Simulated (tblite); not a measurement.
Run report: C₃H₁₁PSSi₂, geometry relaxation (part 1 of 4)

C₃H₁₁PSSi₂, SMILES C=CSC[SiH2]P[SiH3], computed with GFN2-xTB geometry optimisation, gas phase (tblite 0.8.0).

It belongs to a series of runs on one base structure; here: constitutional isomer.

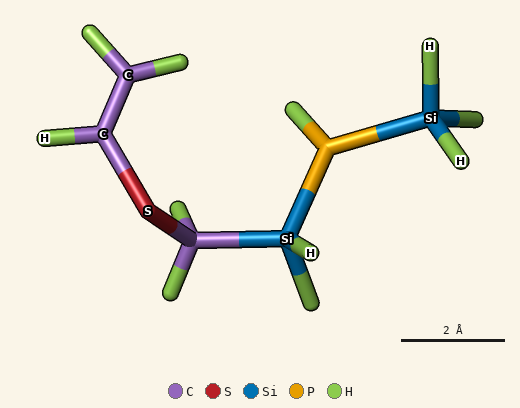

**Figure 1.** The input geometry (stick view, seen at a tilt). Bond lengths as drawn: C–C 1.30 Å, C–H 1.06 to 1.14 Å, C–S 1.78 to 1.79 Å, C–Si 1.86 Å, H–P 1.40 Å, H–Si 1.47 to 1.51 Å and P–Si 2.12 to 2.17 Å.

### The input
```
{"job": {"kind": "relax", "xc": "GFN2-xTB", "basis": "xTB"}, "charge": 0, "multiplicity": 1}
C     -2.314900     1.915900    -0.084000
C     -2.955900     0.827900     0.212300
S     -2.284900    -0.762800     0.697100
C     -1.327500    -1.424000    -0.652800
Si     0.493500    -1.580200    -0.309000
P      1.555400     0.098700    -1.050200
Si     3.541100     0.472300    -0.268700
H     -2.932700     2.810000    -0.345800
H     -1.266500     2.057100    -0.097200
H     -4.087300     0.852600     0.179000
H     -1.429800    -0.785600    -1.586500
H     -1.818300    -2.393100    -0.972000
H      0.908100    -2.872500    -0.978400
H      0.760100    -1.907100     1.116700
H      1.083900     0.911100    -2.091500
H      3.916600    -0.430500     0.830700
H      3.625000     1.863200     0.208600
H      4.525400     0.353300    -1.349600
```

The first line tells a small driver script what to run in tblite; the rest is the geometry in Å.

Launch command:
```bash
OMP_NUM_THREADS=1 python <driver script> task.json out
```

### The program's output
```
step      E/eV     max force
  0    -575.83146    2.787
  1    -576.10513    1.553
  2    -576.16054    0.841
  3    -576.18996    0.650
  4    -576.26306    0.755
  5    -576.31355    0.840
  6    -576.38197    0.774
  7    -576.43759    0.837
  8    -576.51919    0.836
  9    -576.59293    0.764
 10    -576.68816    0.651
 11    -576.75374    0.569
 12    -576.78279    0.448
 13    -576.80922    0.560
 14    -576.83408    0.417
 15    -576.86980    0.334
 16    -576.88359    0.363
 17    -576.90701    0.372
 18    -576.92789    0.329
 19    -576.95405    0.379
 20    -576.97621    0.405
 21    -576.99475    0.316
 22    -577.00784    0.214
 23    -577.01787    0.260
 24    -577.02688    0.246
 25    -577.03464    0.237
 26    -577.04043    0.206
 27    -577.04430    0.176
 28    -577.04707    0.194
 29    -577.04984    0.136
 30    -577.05324    0.164
 31    -577.05687    0.164
 32    -577.06091    0.186
 33    -577.06571    0.156
 34    -577.07053    0.182
 35    -577.07579    0.201
 36    -577.08180    0.193
 37    -577.08898    0.246
 38    -577.09737    0.225
 39    -577.10608    0.275
 40    -577.11422    0.306
 41    -577.12216    0.257
 42    -577.12996    0.217
 43    -577.13618    0.161
 44    -577.14044    0.148
 45    -577.14348    0.185
 46    -577.14601    0.128
 47    -577.14957    0.143
 48    -577.15434    0.177
 49    -577.15893    0.174
 50    -577.16319    0.173
 51    -577.16848    0.155
 52    -577.17373    0.153
 53    -577.17887    0.173
 54    -577.18400    0.191
 55    -577.18861    0.155
 56    -577.19177    0.155
 57    -577.19497    0.159
 58    -577.19792    0.177
 59    -577.20074    0.156
 60    -577.20489    0.142
 61    -577.20987    0.150
 62    -577.21407    0.143
 63    -577.21584    0.112
 64    -577.21662    0.110
 65    -577.21758    0.091
 66    -577.21857    0.073
 67    -577.21955    0.088
 68    -577.22000    0.074
 69    -577.22047    0.056
 70    -577.22078    0.046
 71    -577.22111    0.048
 72    -577.22152    0.055
 73    -577.22203    0.046
 74    -577.22248    0.043
 75    -577.22282    0.049
 76    -577.22313    0.045
 77    -577.22357    0.048
 78    -577.22414    0.060
 79    -577.22469    0.067
 80    -577.22506    0.050
 81    -577.22532    0.036
 82    -577.22564    0.047
 83    -577.22607    0.051
 84    -577.22654    0.068
 85    -577.22694    0.059
 86    -577.22724    0.039
 87    -577.22753    0.046
 88    -577.22786    0.050
 89    -577.22812    0.039
 90    -577.22830    0.032
 91    -577.22849    0.036
 92    -577.22872    0.036
 93    -577.22893    0.033
 94    -577.22910    0.038
 95    -577.22926    0.040
 96    -577.22946    0.035
 97    -577.22973    0.033
 98    -577.23003    0.038
 99    -577.23029    0.034
100    -577.23053    0.034
101    -577.23087    0.041
102    -577.23143    0.056
103    -577.23216    0.062
104    -577.23280    0.055
105    -577.23320    0.041
106    -577.23349    0.041
107    -577.23385    0.057
108    -577.23443    0.062
109    -577.23512    0.060
110    -577.23554    0.063
111    -577.23592    0.045
112    -577.23617    0.033
113    -577.23668    0.038
114    -577.23705    0.048
115    -577.23757    0.043
116    -577.23792    0.042
117    -577.23824    0.031
118    -577.23857    0.031
119    -577.23891    0.031
120    -577.23914    0.028
121    -577.23932    0.040
122    -577.23954    0.037
123    -577.23994    0.047
124    -577.24077    0.075
125    -577.24172    0.093
126    -577.24309    0.095
127    -577.24447    0.076
128    -577.24582    0.080
129    -577.24706    0.078
130    -577.24756    0.153
131    -577.24984    0.082
132    -577.25202    0.103
133    -577.25531    0.263
134    -577.25939    0.293
135    -577.26282    0.130
136    -577.26457    0.195
137    -577.26692    0.102
138    -577.26854    0.071
139    -577.27049    0.090
140    -577.27200    0.131
141    -577.27463    0.195
142    -577.27793    0.204
143    -577.28192    0.184
144    -577.28512    0.176
145    -577.28813    0.215
146    -577.29032    0.119
147    -577.29226    0.149
148    -577.29476    0.098
149    -577.29696    0.131
150    -577.29866    0.107
151    -577.30040    0.112
152    -577.30194    0.098
153    -577.30356    0.094
154    -577.30512    0.077
155    -577.30662    0.080
156    -577.30818    0.073
157    -577.30992    0.073
158    -577.31186    0.075
159    -577.31305    0.077
160    -577.31386    0.061
161    -577.31460    0.061
162    -577.31549    0.062
163    -577.31618    0.076
164    -577.31700    0.098
165    -577.31794    0.101
166    -577.31897    0.087
167    -577.32006    0.086
168    -577.32123    0.101
169    -577.32239    0.096
170    -577.32340    0.070
171    -577.32422    0.056
172    -577.32490    0.066
173    -577.32557    0.068
174    -577.32617    0.056
175    -577.32670    0.060
176    -577.32710    0.058
177    -577.32757    0.054
178    -577.32806    0.046
179    -577.32849    0.034
180    -577.32877    0.032
181    -577.32895    0.034
182    -577.32911    0.024
183    -577.32925    0.023
184    -577.32935    0.026
185    -577.32944    0.030
186    -577.32957    0.033
187    -577.32976    0.033
188    -577.32998    0.039
189    -577.33017    0.036
190    -577.33029    0.036
191    -577.33039    0.028
192    -577.33048    0.024
193    -577.33058    0.032
194    -577.33068    0.029
195    -577.33077    0.020
196    -577.33084    0.018
197    -577.33090    0.016
198    -577.33094    0.018
199    -577.33100    0.021
200    -577.33107    0.018
201    -577.33113    0.016
202    -577.33118    0.015
203    -577.33122    0.016
204    -577.33127    0.018
205    -577.33134    0.013
206    -577.33139    0.015
207    -577.33144    0.014
208    -577.33149    0.017
209    -577.33155    0.021
210    -577.33162    0.021
211    -577.33167    0.020
212    -577.33172    0.019
213    -577.33175    0.017
214    -577.33179    0.014
215    -577.33183    0.014
216    -577.33187    0.019
217    -577.33194    0.023
218    -577.33203    0.028
219    -577.33214    0.030
220    -577.33227    0.033
221    -577.33241    0.030
222    -577.33258    0.040
223    -577.33280    0.047
224    -577.33310    0.039
225    -577.33350    0.041
226    -577.33403    0.054
227    -577.33456    0.052
228    -577.33492    0.070
229    -577.33532    0.050
230    -577.33559    0.027
231    -577.33582    0.026
232    -577.33595    0.025
233    -577.33607    0.023
234    -577.33618    0.020
235    -577.33626    0.018
236    -577.33638    0.023
237    -577.33647    0.023
238    -577.33655    0.016
239    -577.33661    0.015
240    -577.33664    0.010
241    -577.33666    0.009
```

### Trajectory as extended XYZ (Å, eV, eV/Å), 45 of the 242 frames kept, from step=0 to step=241
```
18
Properties=species:S:1:pos:R:3:forces:R:3 step=0 energy=-575.83146
C    -2.3149    1.9159   -0.0840   -0.6330   1.9150  -0.5660
C    -2.9559    0.8279    0.2123   -1.8460  -1.2400  -0.0280
S    -2.2849   -0.7628    0.6971   -0.6580   0.4300   0.7710
C    -1.3275   -1.4240   -0.6528   -0.9440  -0.1210  -2.6190
Si    0.4935   -1.5802   -0.3090    0.2640  -2.2760   0.6630
P     1.5554    0.0987   -1.0502   -0.0300   1.4210  -0.7450
Si    3.5411    0.4723   -0.2687    0.9300   0.4650   0.1380
H    -2.9327    2.8100   -0.3458    0.7580  -0.7290   0.1970
H    -1.2665    2.0571   -0.0972    0.6870  -0.1180  -0.0020
H    -4.0873    0.8526    0.1790    1.3470  -0.3240   0.2280
H    -1.4298   -0.7856   -1.5865   -0.1540  -0.3450   1.0990
H    -1.8183   -2.3931   -0.9720    0.5830   0.8410   0.5980
H     0.9081   -2.8725   -0.9784   -0.0830   0.4630   0.0610
H     0.7601   -1.9071    1.1167   -0.0420   0.4570  -0.2780
H     1.0839    0.9111   -2.0915    0.2910  -0.6650   0.7190
H     3.9166   -0.4305    0.8307   -0.3290   0.0070  -0.2120
H     3.6250    1.8632    0.2086   -0.1030  -0.1130  -0.0100
H     4.5254    0.3533   -1.3496   -0.0370  -0.0710  -0.0140
18
Properties=species:S:1:pos:R:3:forces:R:3 step=5 energy=-576.31355
C    -2.3209    1.9314   -0.0967   -0.7550  -0.3670  -0.0230
C    -2.9777    0.8130    0.1759    0.1000   0.3650   0.0310
S    -2.3220   -0.7362    0.7097    0.3000  -0.3380  -0.1240
C    -1.3455   -1.4059   -0.7178   -0.3050   0.2050  -0.1900
Si    0.4871   -1.6903   -0.3174    0.2250   0.4760   0.0930
P     1.5463    0.1404   -0.9623   -0.2610   0.3590   0.4510
Si    3.6119    0.5205   -0.2812   -0.2540  -0.1530  -0.1120
H    -2.8885    2.8125   -0.3529    0.1040   0.0270  -0.0400
H    -1.2650    2.0145   -0.0978    0.6470  -0.0860  -0.0410
H    -4.0540    0.7960    0.2115   -0.1650   0.0440  -0.0350
H    -1.4873   -0.7278   -1.5746   -0.0290  -0.2870   0.4100
H    -1.8096   -2.3733   -0.9329   -0.0410   0.2720  -0.0580
H     0.9297   -2.8853   -1.0142    0.0830  -0.2960  -0.1740
H     0.7598   -1.8373    1.1233   -0.0680   0.1030  -0.2260
H     1.1045    0.8474   -2.0581    0.2600  -0.5020   0.2280
H     3.8566   -0.4372    0.7986   -0.0800   0.0140  -0.0930
H     3.6158    1.8848    0.2215    0.0720   0.1550   0.0170
H     4.5499    0.3391   -1.3757    0.1660   0.0080  -0.1140
18
Properties=species:S:1:pos:R:3:forces:R:3 step=11 energy=-576.75374
C    -2.3195    1.8790   -0.1283    0.2510   0.0850   0.1080
C    -3.0048    0.8049    0.2132    0.0780  -0.2640  -0.1720
S    -2.2751   -0.7592    0.7257   -0.1730   0.2490   0.1310
C    -1.3369   -1.3907   -0.7227   -0.1750   0.0350   0.0440
Si    0.5331   -1.6398   -0.3861   -0.2280  -0.1700   0.0560
P     1.3962    0.3816   -0.6484   -0.2560   0.2070   0.2610
Si    3.5823    0.5328   -0.3390    0.1660   0.0750   0.1750
H    -2.8124    2.8078   -0.3826   -0.0050  -0.1650  -0.0640
H    -1.2336    1.9116   -0.1282   -0.2190  -0.1570  -0.0260
H    -4.0923    0.7848    0.2168    0.2760  -0.0360   0.1350
H    -1.5491   -0.7101   -1.5263    0.1020   0.4430  -0.3320
H    -1.8504   -2.3091   -0.9796    0.0930  -0.3270   0.0430
H     0.9408   -2.9037   -1.0557    0.0300   0.3750   0.0030
H     0.7225   -1.7683    1.0490    0.0200  -0.1970   0.2270
H     1.2387    0.5770   -1.9787    0.0700  -0.0040  -0.5650
H     3.7999   -0.4339    0.7322    0.1370  -0.0680   0.0390
H     3.6637    1.8983    0.1977    0.1480  -0.0580  -0.0970
H     4.5880    0.3434   -1.4002   -0.3140  -0.0230   0.0350
18
Properties=species:S:1:pos:R:3:forces:R:3 step=16 energy=-576.88359
C    -2.3059    1.8682   -0.1131    0.1690  -0.0290  -0.1630
C    -2.9853    0.7838    0.1994   -0.0480   0.0440   0.0960
S    -2.2775   -0.7516    0.7428   -0.0260  -0.1310  -0.1120
C    -1.3745   -1.3809   -0.7324    0.2650  -0.0430   0.0220
Si    0.4919   -1.5984   -0.3475    0.0280  -0.0390   0.0140
P     1.3306    0.4557   -0.6519    0.0780   0.0120  -0.3450
Si    3.5489    0.5191   -0.3009   -0.1050   0.1030   0.0110
H    -2.8199    2.7714   -0.3993    0.0560   0.0070  -0.0280
H    -1.2272    1.8831   -0.1377    0.0130  -0.0120   0.0020
H    -4.0629    0.7956    0.2344   -0.0980  -0.1150   0.0600
H    -1.5121   -0.6762   -1.5492   -0.1830  -0.0150   0.0660
H    -1.8323   -2.3394   -0.9860   -0.0300   0.2090   0.0030
H     0.9460   -2.8210   -1.0569    0.0340   0.3170  -0.0300
H     0.7170   -1.8351    1.0761   -0.0500  -0.0220   0.0710
H     1.2776    0.5474   -2.0469    0.0980  -0.1400   0.3200
H     3.8518   -0.4483    0.7492   -0.0090  -0.0400   0.0280
H     3.7149    1.8942    0.1753    0.0560  -0.0030   0.0430
H     4.5104    0.3387   -1.3966   -0.2470  -0.1020  -0.0610
18
Properties=species:S:1:pos:R:3:forces:R:3 step=22 energy=-577.00784
C    -2.2698    1.8105   -0.1618   -0.0910  -0.0230   0.1300
C    -2.9760    0.7642    0.2226   -0.0340   0.0030   0.0040
S    -2.3109   -0.7929    0.7279    0.0320  -0.1410   0.1360
C    -1.3527   -1.3398   -0.7404   -0.2040   0.0180   0.0620
Si    0.4964   -1.5079   -0.2833   -0.1650   0.0320  -0.0480
P     1.2830    0.5510   -0.6600    0.1560   0.0110   0.0880
Si    3.4841    0.5438   -0.2488    0.0550  -0.0620  -0.0620
H    -2.7563    2.7276   -0.4490    0.0100   0.0010  -0.0540
H    -1.1919    1.8055   -0.1690    0.0250  -0.0810  -0.1200
H    -4.0524    0.7491    0.2971   -0.0490   0.2040  -0.0190
H    -1.5705   -0.6215   -1.5319    0.1600  -0.0460   0.0840
H    -1.8209   -2.2877   -1.0066    0.1860  -0.0090  -0.0570
H     1.0103   -2.5944   -1.1226    0.1520  -0.0010  -0.0550
H     0.6712   -1.8846    1.1228   -0.0330   0.0910  -0.0780
H     1.4031    0.3737   -2.0202   -0.0220   0.0070  -0.0870
H     3.8583   -0.4614    0.7426   -0.0800   0.0080   0.0870
H     3.8054    1.9012    0.1835   -0.0300   0.0230   0.0870
H     4.2806    0.2699   -1.4442   -0.0660  -0.0350  -0.0990
18
Properties=species:S:1:pos:R:3:forces:R:3 step=27 energy=-577.04430
C    -2.2677    1.7908   -0.1530    0.0010  -0.0590  -0.0640
C    -2.9856    0.7553    0.2418    0.0010   0.0410   0.0150
S    -2.3325   -0.8173    0.7525   -0.1140   0.0840  -0.1040
C    -1.3673   -1.3324   -0.7196    0.0370  -0.0080  -0.0210
Si    0.4800   -1.4859   -0.2868    0.1620   0.0560   0.0010
P     1.3062    0.5605   -0.6632   -0.1110   0.0160   0.0260
Si    3.4967    0.5410   -0.2452    0.0100  -0.0520  -0.0130
H    -2.7364    2.7106   -0.4690   -0.0150  -0.0780   0.0390
H    -1.1901    1.7662   -0.2068    0.0080  -0.0890  -0.0140
H    -4.0635    0.7881    0.3107    0.0200   0.0250   0.0720
H    -1.5563   -0.6108   -1.5097   -0.0200   0.0710   0.0440
H    -1.7827   -2.2872   -1.0291   -0.0500  -0.0610   0.0270
H     1.0620   -2.5279   -1.1454    0.0240   0.0100   0.0070
H     0.6493   -1.8674    1.1133    0.0020   0.0390   0.0070
H     1.4219    0.3453   -2.0195   -0.0050   0.0550  -0.0460
H     3.8343   -0.4599    0.7647   -0.0120   0.0080   0.0230
H     3.8142    1.8966    0.2094    0.0060  -0.0600  -0.0010
H     4.2087    0.2407   -1.4861    0.0560   0.0020   0.0010
18
Properties=species:S:1:pos:R:3:forces:R:3 step=33 energy=-577.06571
C    -2.2597    1.7589   -0.1766    0.0400  -0.0060  -0.0150
C    -3.0001    0.7563    0.2525   -0.0310  -0.0760   0.0230
S    -2.3955   -0.8347    0.7254   -0.0100  -0.1440   0.0300
C    -1.3621   -1.3302   -0.7116    0.0770   0.0320   0.0630
Si    0.5025   -1.4590   -0.2902   -0.1270  -0.0900   0.0090
P     1.3056    0.5848   -0.6703   -0.0560   0.0800  -0.0810
Si    3.4931    0.5154   -0.2545    0.0240   0.0410   0.0340
H    -2.7297    2.6814   -0.4694    0.0910   0.0850  -0.0210
H    -1.1847    1.6901   -0.2502   -0.0380   0.0090  -0.1000
H    -4.0699    0.8367    0.3665   -0.0350  -0.0170   0.0720
H    -1.5497   -0.5813   -1.4768   -0.0320  -0.0860  -0.0900
H    -1.7673   -2.2929   -1.0240    0.0350   0.1170  -0.0450
H     1.1135   -2.4868   -1.1546   -0.0580   0.0590   0.0830
H     0.6451   -1.8300    1.1156    0.0560   0.0230   0.0060
H     1.4190    0.3736   -2.0325   -0.0260   0.0640   0.0420
H     3.8091   -0.4577    0.7876   -0.0040  -0.0710  -0.0280
H     3.8224    1.8579    0.2228    0.0330   0.0150  -0.0270
H     4.1996    0.2237   -1.5007    0.0590  -0.0330   0.0440
18
Properties=species:S:1:pos:R:3:forces:R:3 step=38 energy=-577.09737
C    -2.2581    1.7007   -0.2116   -0.0140  -0.0040   0.0300
C    -3.0196    0.7334    0.2714    0.0250   0.1260   0.0770
S    -2.4929   -0.9002    0.6884    0.0330   0.1720  -0.0580
C    -1.3564   -1.3047   -0.6915   -0.1400  -0.0760  -0.1450
Si    0.5008   -1.4169   -0.2706    0.0240   0.2230   0.0140
P     1.2866    0.6410   -0.6919    0.1270  -0.0500   0.1150
Si    3.4768    0.4928   -0.2531   -0.0320   0.0140  -0.0050
H    -2.6692    2.6647   -0.4721   -0.0200  -0.1110   0.0670
H    -1.1950    1.5867   -0.3609   -0.0300  -0.0820  -0.0950
H    -4.0696    0.8796    0.4849    0.0480  -0.0500   0.0100
H    -1.5550   -0.5780   -1.4770    0.0170   0.0580   0.0270
H    -1.7322   -2.2613   -1.0395    0.0570  -0.1920  -0.0680
H     1.1510   -2.4135   -1.1317   -0.0730  -0.0490   0.0230
H     0.6738   -1.7762    1.1336    0.0300   0.0330   0.0260
H     1.4034    0.4446   -2.0543   -0.0250  -0.0150   0.0110
H     3.7746   -0.4882    0.7906   -0.0660  -0.0480  -0.0550
H     3.8589    1.8168    0.2219    0.0280   0.1050   0.0180
H     4.2135    0.1848   -1.4778    0.0110  -0.0550   0.0100
```

Run time: the GFN2-xTB geometry optimisation behind this (18 atoms in its input) took 2.5 s of wall time on one thread of Arm Neoverse V1, with a peak memory of 0.18 GiB. The host was shared, so the time is rough.
